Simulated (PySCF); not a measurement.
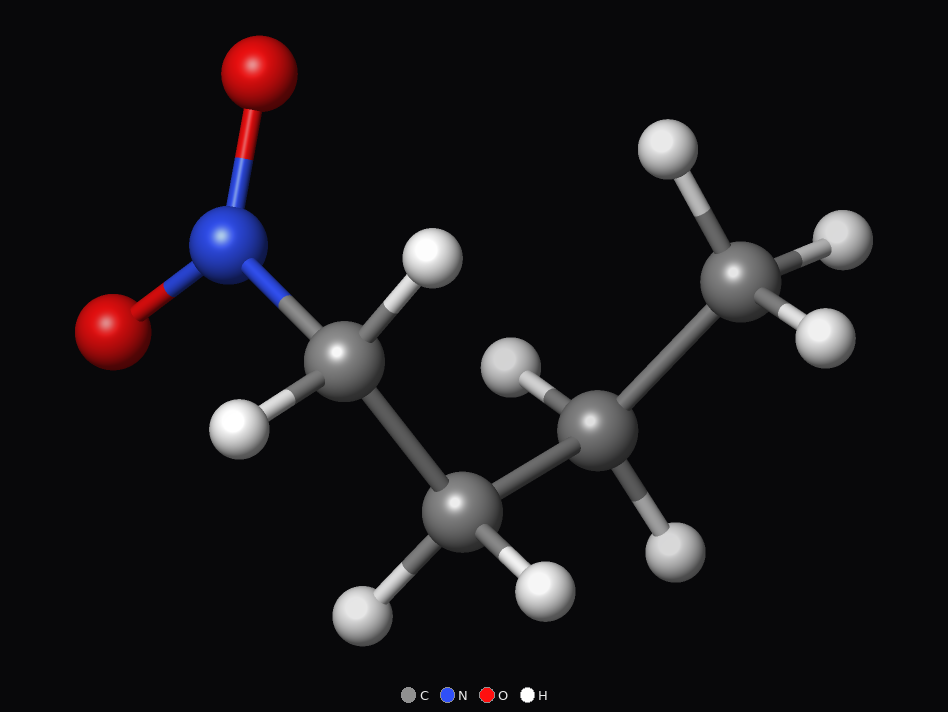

The picture comes from a calculation with PySCF.

A ball-and-stick model of a molecule. Every bond is drawn as one stick, whatever its order.

Give the formula.

Answer. C4H9NO2, 16 atoms: 4 carbon, 9 hydrogen, 1 nitrogen and 2 oxygen.

Count the bonded pairs by element.

Answer. 9 C–H, 3 C–C, 2 N–O, 1 C–N.

What is the point group of this geometry?

Answer. C1.

Describe its rings.

Answer. It has no ring.

What is its SMILES?

Answer. CCCC[N+](=O)[O-]

Time and hardware: the PBE0-D3(BJ)/def2-SVP geometry optimisation behind this (16 atoms in its input) took 57 s of wall time on one thread of Intel Xeon 6975P-C, with a peak memory of 0.63 GiB. The host was shared, so the time is rough.
